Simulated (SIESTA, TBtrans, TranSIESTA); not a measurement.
**Transport through Cu chain with one bond drawn out by 0.3 Å, first of a series**

Aim: the trend of the conductance over a series that starts from Cu chain with one bond drawn out by 0.3 Å. The current runs along the third cell vector; the first and last atoms are layers of the leads.

Program: SIESTA 5.4.2, TranSIESTA 5.4.2 and TBtrans 5.4.2. Level of theory: PBEsol, numerical atomic orbitals (DZP), PseudoDojo norm-conserving files converted to PSML; Green functions with half-infinite leads, in the first sound run; inputs show where later runs differ. Results are calculated unless marked as measured.

In doubt: a PseudoDojo file used here is known to give poor structures and forces, which bears on pressures, cells, forces and phonons.

### 1. Starting point

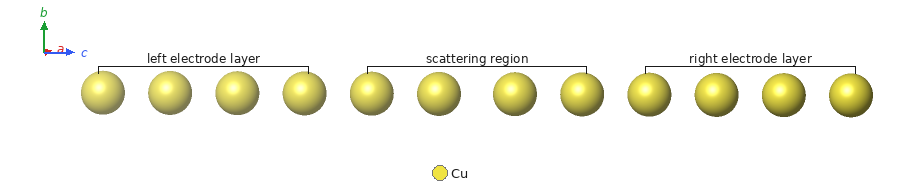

Start, viewed from the side, with the c axis across the page; copper yellow.

The cell holds 12 atoms: 12 Cu. Cell: a = 9.000 Å, b = 9.000 Å, c = 27.900 Å, α = 90.0°, β = 90.0°, γ = 90.0°. Regions: left electrode layer, 4 atoms (4 Cu); scattering region, 4 atoms (4 Cu); right electrode layer, 4 atoms (4 Cu). Vacuum lies along a and b. The structure's axis is c.

As a file:

```cif
data_structure
_symmetry_space_group_name_H-M 'P 1'
_symmetry_Int_Tables_number 1
_cell_length_a 9.0000
_cell_length_b 9.0000
_cell_length_c 27.9000
_cell_angle_alpha 90.000
_cell_angle_beta 90.000
_cell_angle_gamma 90.000
_cell_volume 2259.90
loop_
_atom_site_label
_atom_site_type_symbol
_atom_site_fract_x
_atom_site_fract_y
_atom_site_fract_z
_atom_site_occupancy
Cu1 Cu 0.50000 0.50000 0.04122 1
Cu2 Cu 0.50000 0.50000 0.12366 1
Cu3 Cu 0.50000 0.50000 0.20609 1
Cu4 Cu 0.50000 0.50000 0.28853 1
Cu5 Cu 0.50000 0.50000 0.37097 1
Cu6 Cu 0.50000 0.50000 0.45341 1
Cu7 Cu 0.50000 0.50000 0.54659 1
Cu8 Cu 0.50000 0.50000 0.62903 1
Cu9 Cu 0.50000 0.50000 0.71147 1
Cu10 Cu 0.50000 0.50000 0.79391 1
Cu11 Cu 0.50000 0.50000 0.87634 1
Cu12 Cu 0.50000 0.50000 0.95878 1
```

### 2. One principal layer of the lead

The half-infinite leads enter through self-energies, which come from the Hamiltonian of one bulk principal layer. This run also gives the lead's Fermi level, to which the junction is matched.

Input file ELEC.fdf:

```
SystemLabel ELEC
NumberOfAtoms 4
NumberOfSpecies 1
%block ChemicalSpeciesLabel
  1 29 Cu
%endblock ChemicalSpeciesLabel
LatticeConstant 1.0 Ang
%block LatticeVectors
  9.000000 0.000000 0.000000
  0.000000 9.000000 0.000000
  0.000000 0.000000 9.200000
%endblock LatticeVectors
AtomicCoordinatesFormat Ang
%block AtomicCoordinatesAndAtomicSpecies
  4.500000 4.500000 1.150000 1
  4.500000 4.500000 3.450000 1
  4.500000 4.500000 5.750000 1
  4.500000 4.500000 8.050000 1
%endblock AtomicCoordinatesAndAtomicSpecies
XC.Functional GGA
XC.Authors PBEsol
PAO.BasisSize DZP
PAO.EnergyShift 0.01 Ry
PAO.SplitNorm 0.15
Mesh.Cutoff 300 Ry
ElectronicTemperature 300 K
Spin non-polarized
MaxSCFIterations 200
SCF.MustConverge true
SCF.DM.Tolerance 0.0001
SCF.H.Tolerance 0.001 eV
SCF.Mixer.Method Pulay
SCF.Mixer.Weight 0.1
SCF.Mixer.History 10
WriteMullikenPop 1
%block kgrid.MonkhorstPack
  1 0 0 0.0
  0 1 0 0.0
  0 0 34 0.0
%endblock kgrid.MonkhorstPack
Diag.ParallelOverK true
TS.HS.Save true
TS.DE.Save true
```

Launch:

```sh
> OMP_NUM_THREADS=1 mpirun -n 4 siesta ELEC.fdf > s0.lead.out
```

What it wrote:

```text
[set-up: chosen lines alone; mixer, timer, moment and ruler lines and repeats of a warning are left out throughout]
                           *  WELCOME TO SIESTA  *
reinit: Reading from file ELEC.fdf
reinit: System Label: ELEC
Semicore shell(s) with  8 electrons included in the valence for Cu
%block PAO.Basis                 # Define Basis set
# WARNING: This information might be incomplete!
Cu                    5                    # Species label, number of l-shells
 n=3   0   1                         # n, l, Nzeta
   2.152
   1.000
 n=4   0   2                         # n, l, Nzeta
   6.254      4.498
   1.000      1.000
 n=3   1   1                         # n, l, Nzeta
   2.388
   1.000
 n=4   1   1                         # n, l, Nzeta
   6.254
   1.000
 n=3   2   2                         # n, l, Nzeta
   4.057      2.474
   1.000      1.000
%endblock PAO.Basis
siesta: System type = chain
initatomlists: Number of atoms, orbitals, and projectors:      4    76    72
redata: Spin configuration                          = none
redata: Mesh Cutoff                                 =   300.0000 Ry
redata: Max. number of SCF Iter                     =      200
Total number of electrons:    76.000000
siesta: k-grid: Number of k-points = 18
Attempting to read DM from file... Failed...
InitMesh: MESH = 96 x 96 x 96 = 884736
InitMesh: Mesh cutoff (required, used) =   300.000   300.932 Ry
[...]
iscf     Eharris(eV)        E_KS(eV)     FreeEng(eV)     dDmax    Ef(eV) dHmax(eV)
   scf:    1   -19838.894160   -20356.148494   -20356.242306  3.697122  2.028852 63.802303
   scf:    2   -20689.339508   -20594.819219   -20594.844210  2.383271 -2.247480 12.082671
   scf:    3   -20605.947411   -20601.774069   -20601.809179  0.540816 -3.321744  4.403099
   scf:    4   -20602.505699   -20602.674373   -20602.694239  0.305439 -4.019881  0.534062
   scf:    5   -20602.730757   -20602.706096   -20602.729382  0.051763 -4.077163  0.341989
   scf:    6   -20602.718717   -20602.714152   -20602.738834  0.020471 -4.053209  0.103323
   scf:    7   -20602.709228   -20602.713423   -20602.739604  0.016455 -4.068539  0.110915
   scf:    8   -20602.713856   -20602.714641   -20602.739861  0.014280 -4.097172  0.088961
mix: Pulay -- inversion failed, > SVD [rank/size] 4 / 7
   scf:    9   -20602.714200   -20602.714656   -20602.740356  0.006933 -4.083392  0.007884
   scf:   10   -20602.714651   -20602.714653   -20602.740356  0.000042 -4.083615  0.007894
   scf:   11   -20602.714663   -20602.714658   -20602.740356  0.000045 -4.083803  0.007024
   scf:   12   -20602.714693   -20602.714676   -20602.740359  0.000249 -4.084600  0.003344
   scf:   13   -20602.714714   -20602.714695   -20602.740359  0.000249 -4.084927  0.000411
   scf:   14   -20602.714649   -20602.714673   -20602.740358  0.000438 -4.084640  0.004357
   scf:   15   -20602.714715   -20602.714694   -20602.740359  0.000303 -4.085287  0.000032
   scf:   16   -20602.714695   -20602.714694   -20602.740359  0.000001 -4.085290  0.000015
SCF Convergence by DM+H criterion
max |DM_out - DM_in|         :     0.0000012528
max |H_out - H_in|      (eV) :     0.0000148142
SCF cycle converged after 16 iterations
[...]
siesta: E_KS(eV) =           -20602.7147
[...]
Max    0.000000    constrained
[...]
siesta: Final energy (eV):
siesta:  Band Struct. =   -2852.603618
siesta:       Kinetic =    9524.058121
siesta:       Hartree =   17372.284994
siesta:         Edftu =       0.000000
siesta:       Eso     =       0.000000
siesta:    Ext. field =       0.000000
siesta:         Exch. =   -2380.265521
siesta:         Corr. =    -134.731156
siesta:     Bulk bias =       0.000000
siesta:   Exch.-corr. =   -2514.996677
siesta:  Ion-electron =  -44510.799701
siesta:       Ion-ion =    -473.261432
siesta:       Ekinion =       0.000000
siesta: D3 dispersion =       0.000000
siesta:         Total =  -20602.714694
siesta:         Fermi =      -4.085290
[...]
WARNING: BASIS_ENTHALPY and BASIS_HARRIS_ENTHALPY files are deprecated. They will be removed in future releases.
[...]
Mulliken Atomic Populations:
Atom #   charge [q] valence [e]  Species
     1    -0.000000   19.000000  Cu
     2     0.000000   19.000000  Cu
     3    -0.000000   19.000000  Cu
     4     0.000000   19.000000  Cu
--------------------
 Total     0.000000
[...]
Job completed
Job completed
```

Run time: 3.5 s. Hardware: 4 MPI ranks of Arm Neoverse V2, shared host; peak memory 0.69 GiB.

This step gave:

* free energy: -20602.7404 eV
* Fermi energy: -4.085 eV
* orbitals: 76
* largest coupling past the next principal layer: 0 eV

SIESTA lists orbital radii in bohr. The longest on the lead's atoms, 6.25 bohr, is 3.31 Å, so two such orbitals overlap up to 6.62 Å; the nearest atoms of layers two apart are 11.50 Å apart. The projectors of the pseudopotentials let the Hamiltonian reach a little farther than the overlap.

The open system couples each principal layer to its neighbours alone. The stored Hamiltonian has no element past the next layer.

### 3. Self-consistent junction, 0 V, case stretch 0.3 Å

This step: PBEsol, numerical atomic orbitals (DZP), PseudoDojo norm-conserving files converted to PSML; open system by non-equilibrium Green functions (TranSIESTA 5.4.2).

The scattering region is made self-consistent with the leads attached; the density comes from a contour in the complex plane, and the charge is free to flow in or out.

Input file DEV.fdf:

```
SystemLabel DEV
NumberOfAtoms 12
NumberOfSpecies 1
%block ChemicalSpeciesLabel
  1 29 Cu
%endblock ChemicalSpeciesLabel
LatticeConstant 1.0 Ang
%block LatticeVectors
  9.000000 0.000000 0.000000
  0.000000 9.000000 0.000000
  0.000000 0.000000 27.900000
%endblock LatticeVectors
AtomicCoordinatesFormat Ang
%block AtomicCoordinatesAndAtomicSpecies
  4.500000 4.500000 1.150000 1
  4.500000 4.500000 3.450000 1
  4.500000 4.500000 5.750000 1
  4.500000 4.500000 8.050000 1
  4.500000 4.500000 10.350000 1
  4.500000 4.500000 12.650000 1
  4.500000 4.500000 15.250000 1
  4.500000 4.500000 17.550000 1
  4.500000 4.500000 19.850000 1
  4.500000 4.500000 22.150000 1
  4.500000 4.500000 24.450000 1
  4.500000 4.500000 26.750000 1
%endblock AtomicCoordinatesAndAtomicSpecies
XC.Functional GGA
XC.Authors PBEsol
PAO.BasisSize DZP
PAO.EnergyShift 0.01 Ry
PAO.SplitNorm 0.15
Mesh.Cutoff 300 Ry
ElectronicTemperature 300 K
Spin non-polarized
MaxSCFIterations 200
SCF.MustConverge true
SCF.DM.Tolerance 0.002
SCF.H.Tolerance 0.03 eV
TS.SCF.DM.Tolerance 0.0001
TS.SCF.H.Tolerance 2.205e-04 Ry
SCF.Mixer.Method Pulay
SCF.Mixer.Weight 0.1
SCF.Mixer.History 10
WriteMullikenPop 1
%block kgrid.MonkhorstPack
  1 0 0 0.0
  0 1 0 0.0
  0 0 6 0.0
%endblock kgrid.MonkhorstPack
%block TS.Elecs
  Left
  Right
%endblock TS.Elecs
%block TS.Elec.Left
  HS ELEC.TSHS
  DM-init bulk
  chemical-potential Left
  semi-inf-direction -A3
  electrode-position 1
  bulk true
  Eta 0.0001 eV
  Out-of-core true
  tbt.Out-of-core false
%endblock TS.Elec.Left
%block TS.Elec.Right
  HS ELEC.TSHS
  DM-init bulk
  chemical-potential Right
  semi-inf-direction +A3
  electrode-position end -1
  bulk true
  Eta 0.0001 eV
  Out-of-core true
  tbt.Out-of-core false
%endblock TS.Elec.Right
%block TS.ChemPots
  Left
  Right
%endblock TS.ChemPots
%block TS.ChemPot.Left
  mu V/2
  contour.eq
    begin
      C-Left
      T-Left
    end
%endblock TS.ChemPot.Left
%block TS.Contour.C-Left
  part circle
  from -130.0 eV + V/2 to -10 kT + V/2
  points 40
  method g-legendre
%endblock TS.Contour.C-Left
%block TS.Contour.T-Left
  part tail
  from prev to inf
  points 10
  method g-fermi
%endblock TS.Contour.T-Left
%block TS.ChemPot.Right
  mu -V/2
  contour.eq
    begin
      C-Right
      T-Right
    end
%endblock TS.ChemPot.Right
%block TS.Contour.C-Right
  part circle
  from -130.0 eV - V/2 to -10 kT - V/2
  points 40
  method g-legendre
%endblock TS.Contour.C-Right
%block TS.Contour.T-Right
  part tail
  from prev to inf
  points 10
  method g-fermi
%endblock TS.Contour.T-Right
TS.Elecs.Neglect.Principal true
TS.Contours.Eq.Pole 2.5 eV
%block TS.Contours.nEq
  neq
%endblock TS.Contours.nEq
%block TS.Contour.nEq.neq
  part line
  from -|V|/2 - 5 kT to |V|/2 + 5 kT
  delta 0.02 eV
  method mid-rule
%endblock TS.Contour.nEq.neq
SaveElectrostaticPotential true
DM.UseSaveDM true
SolutionMethod transiesta
TS.Voltage 0 eV
TS.SCF.dQ.Converge false
TS.Contours.nEq.Eta 0.005 eV
```

Launch:

```sh
> OMP_NUM_THREADS=1 mpirun -n 4 siesta DEV.fdf > s0.scf0.out
```

What it wrote:

```text
[set-up: chosen lines alone; mixer, timer, moment and ruler lines and repeats of a warning are left out throughout]
                           *  WELCOME TO SIESTA  *
reinit: Reading from file DEV.fdf
reinit: System Label: DEV
Semicore shell(s) with  8 electrons included in the valence for Cu
# WARNING: This information might be incomplete!
siesta: System type = chain
initatomlists: Number of atoms, orbitals, and projectors:     12   228   216
redata: Spin configuration                          = none
redata: Mesh Cutoff                                 =   300.0000 Ry
redata: Max. number of SCF Iter                     =      200
Total number of electrons:   228.000000
siesta: k-grid: Number of k-points = 4
ts: Voltage                                         =    0.0000 Volts
ts: Electronic temperature                          =  300.000000 K
ts: Solution method                                 =    BTD
ts:           >> Electrodes <<
ts: >> Left
ts:   Semi-infinite direction for electrode         = negative wrt. E3
ts:   Chemical shift                                =    0.000000 eV
ts:   Electronic temperature                        =  300.000000 K
ts:   Bulk H, S in electrode region                 =    T
ts: >> Right
ts:   Semi-infinite direction for electrode         = positive wrt. E3
ts:   Chemical shift                                =    0.000000 eV
ts:   Electronic temperature                        =  300.000000 K
ts:   Bulk H, S in electrode region                 =    T
ts:            >> Residual contour <<
ts:    Number of poles                              =   16
ts:          >> Equilibrium contour <<
 Left principal cell is perfect!
 Right principal cell is perfect!
Attempting to read DM, EDM from TSDE file... Failed...
Attempting to read DM from file... Failed...
transiesta: Initialization run using siesta
InitMesh: MESH = 96 x 96 x 300 = 2764800
InitMesh: Mesh cutoff (required, used) =   300.000   314.456 Ry
[...]
iscf     Eharris(eV)        E_KS(eV)     FreeEng(eV)     dDmax    Ef(eV) dHmax(eV)
   scf:    1   -59433.527240   -61040.241151   -61040.540296  3.956023  2.016910 68.664160
   scf:    2   -61480.869547   -61600.228678   -61600.433677  2.417062 -1.335916102.133965
   scf:    3   -61224.374065   -61668.572672   -61668.614183  0.627025 -2.739670 52.234001
   scf:    4   -61621.317298   -61747.270547   -61747.510259  0.805035 -2.662428 42.392066
   scf:    5   -61795.967681   -61791.000921   -61791.155114  0.405991 -3.533790 17.667386
   scf:    6   -61803.872482   -61800.007671   -61800.138286  0.134004 -3.704541 10.875127
   scf:    7   -61800.465108   -61800.866544   -61800.978879  0.053820 -3.804893 13.277376
   scf:    8   -61801.094171   -61800.980660   -61801.092607  0.001745 -3.808969 13.220749
   scf:    9   -61807.676484   -61805.796532   -61805.877172  0.144772 -4.006360  9.239142
   scf:   10   -61806.605096   -61806.287553   -61806.368878  0.018950 -3.997618  7.692620
   scf:   11   -61806.370876   -61806.374541   -61806.457014  0.034745 -3.993667  7.384796
   scf:   12   -61803.886729   -61805.512665   -61805.588236  0.066132 -4.043114  8.479330
   scf:   13   -61790.992326   -61803.503600   -61803.584100  0.170079 -4.072594 13.682866
   scf:   14   -61787.684187   -61802.628932   -61802.711584  0.177530 -4.103781 10.112888
   scf:   15   -61760.346285   -61794.922953   -61795.039689  0.196623 -3.936303 24.750080
   scf:   16   -61783.501713   -61789.498481   -61789.626662  0.111787 -3.879898 30.422030
   scf:   17   -61654.117059   -61731.852625   -61731.987659  0.592413 -3.409676 61.659892
   scf:   18   -61747.206874   -61739.700785   -61739.825351  0.065463 -3.488514 59.795891
   scf:   19   -61755.465557   -61747.995619   -61748.124430  0.135020 -3.593536 52.510046
   scf:   20   -61786.863687   -61805.853206   -61805.933533  0.616159 -4.096818  8.078378
   scf:   21   -61806.172951   -61806.022134   -61806.101694  0.009797 -4.092020  7.774378
   scf:   22   -61806.319423   -61806.177344   -61806.254587  0.013446 -4.103015  7.748755
   scf:   23   -61806.632480   -61806.674069   -61806.745798  0.063866 -4.175964  5.767995
   scf:   24   -61807.917035   -61807.503891   -61807.578930  0.063771 -4.143418  2.445634
[... further lines left out ...]
ts-q:    75.554    75.546     0.455    75.546     0.453  0.725E-02
ts-scf:    3   -73533.343290   -73534.752630   -73534.752630  0.030049 -4.197102  0.422642
ts-q:    75.549    75.546     0.454    75.546     0.454  0.276E-02
ts-scf:    4   -73534.736929   -73534.746121   -73534.746121  0.004289 -4.197102  0.142895
ts-q:    75.513    75.546     0.455    75.546     0.456 -0.303E-01
ts-scf:    5   -73534.506444   -73534.631684   -73534.631684  0.003343 -4.197102  0.312528
ts-q:    75.556    75.546     0.456    75.546     0.456  0.136E-01
ts-scf:    6   -73534.988756   -73534.811928   -73534.811928  0.003860 -4.197102  0.242226
ts-q:    75.537    75.546     0.456    75.546     0.456 -0.505E-02
ts-scf:    7   -73534.658483   -73534.737049   -73534.737049  0.001699 -4.197102  0.007579
ts-q:    75.543    75.546     0.457    75.546     0.457  0.219E-02
ts-scf:    8   -73534.733988   -73534.735222   -73534.735222  0.001605 -4.197102  0.085436
ts-q:    75.536    75.546     0.457    75.546     0.457 -0.440E-02
ts-scf:    9   -73534.682302   -73534.709245   -73534.709245  0.000566 -4.197102  0.004628
ts-q:    75.533    75.546     0.457    75.546     0.457 -0.728E-02
ts-scf:   10   -73534.682621   -73534.696135   -73534.696135  0.000276 -4.197102  0.030192
ts-q:    75.534    75.546     0.457    75.546     0.457 -0.690E-02
ts-scf:   11   -73534.701728   -73534.698908   -73534.698908  0.000098 -4.197102  0.028405
ts-q:    75.535    75.546     0.457    75.546     0.457 -0.582E-02
ts-scf:   12   -73534.707985   -73534.703381   -73534.703381  0.000101 -4.197102  0.013703
ts-q:    75.537    75.546     0.457    75.546     0.457 -0.429E-02
ts-scf:   13   -73534.716455   -73534.709829   -73534.709829  0.000145 -4.197102  0.006735
ts-q:    75.536    75.546     0.457    75.546     0.457 -0.459E-02
ts-scf:   14   -73534.707363   -73534.708615   -73534.708615  0.000030 -4.197102  0.002504
SCF Convergence by DM+H criterion
max |DM_out - DM_in|         :     0.0000299064
max |H_out - H_in|      (eV) :     0.0025036195
     Q(TS) - Q(dev)          :    -0.0045942404
SCF cycle converged after 14 iterations
[...]
siesta: E_KS(eV) =           -61807.8868
[...]
Max    0.330137    constrained
[...]
Max    0.330137    constrained
[...]
transiesta: Charge distribution, target =    228.00000
Total charge                  [Q]  :    227.99541
Device                        [D]  :     75.53620
Left                          [E1] :    75.54607
Left                 / device [C1] :     0.45657
Right                         [E2] :    75.54607
Right                / device [C2] :     0.45657
Other                         [O]  :      0.45393
Excess charge                [dQ]  : -4.59424E-03
[...]
siesta: Final energy (eV):
siesta:  Band Struct. =   -8577.300940
siesta:       Kinetic =   28576.323656
siesta:       Hartree =   51872.501398
siesta:         Edftu =       0.000000
siesta:       Eso     =       0.000000
siesta:    Ext. field =       0.000000
siesta:         Exch. =   -7140.867948
siesta:         Corr. =    -404.067762
siesta:     Bulk bias =       0.000000
siesta:   Exch.-corr. =   -7544.935710
siesta:  Ion-electron = -133067.430443
siesta:       Ion-ion =   -1644.345736
siesta:       Ekinion =       0.000000
siesta: D3 dispersion =       0.000000
siesta:         Total =  -61807.886835
ts:         E-dN  =       0.000000
ts:     Band Stru =   -2855.191834
ts:       Kinetic =    9529.886685
ts:      Ion-elec = -125747.815253
ts:         Total =  -73534.708615
siesta:         Fermi =      -4.197102
siesta: Atomic forces (eV/Ang):
siesta:      1   -0.000000   -0.000000   -0.009378
siesta:      2   -0.000000   -0.000000   -0.019940
siesta:      3   -0.000000   -0.000000    0.099614
siesta:      4   -0.000000   -0.000000   -0.148062
siesta:      5   -0.000000   -0.000000    0.039877
siesta:      6   -0.000000   -0.000000    0.330137
siesta:      7   -0.000000   -0.000000   -0.330021
siesta:      8   -0.000000   -0.000000   -0.039896
siesta:      9   -0.000000   -0.000000    0.148010
siesta:     10   -0.000000   -0.000000   -0.099633
siesta:     11   -0.000000   -0.000000    0.019926
siesta:     12   -0.000000   -0.000000    0.009365
siesta: ----------------------------------------
siesta:    Tot   -0.000000   -0.000000   -0.000000
[...]
WARNING: BASIS_ENTHALPY and BASIS_HARRIS_ENTHALPY files are deprecated. They will be removed in future releases.
[...]
Mulliken Atomic Populations:
Atom #   charge [q] valence [e]  Species
     1    -0.000000   19.000000  Cu
     2     0.000000   19.000000  Cu
     3    -0.000513   19.000513  Cu
     4    -0.000805   19.000805  Cu
     5    -0.038224   19.038224  Cu
     6     0.041819   18.958181  Cu
     7     0.041839   18.958161  Cu
     8    -0.038203   19.038203  Cu
     9    -0.000805   19.000805  Cu
    10    -0.000513   19.000513  Cu
    11    -0.000000   19.000000  Cu
    12     0.000000   19.000000  Cu
--------------------
 Total     0.004594
[...]
dhscf: Vacuum level (max, mean) =    0.092086    0.077249 eV
[...]
Job completed
Job completed
```

Elapsed: 31 s, on 4 MPI ranks; peak memory 0.98 GiB.

Numbers from this step:

| Quantity | Value |
| --- | --- |
| orbitals | 228 |
| excess charge of the open region | -0.00459 e |

The open region is not held to a fixed charge; it ends 0.0046 electron under neutrality, which is small.

[end of part 1 of 5]

[Logs are printed without paths, hosts, clocks, repeated set-up lines and the standing remarks that a program may print on its own settings, such as how far it seeks lower states.]

[Hosts, paths, dates, database ids (printed as entryN), source tags and the programs' standing remarks are cut or masked in the printed files.]

[The hand estimate by Mott's formula is printed only where it lies within 25 % of the full integral.]
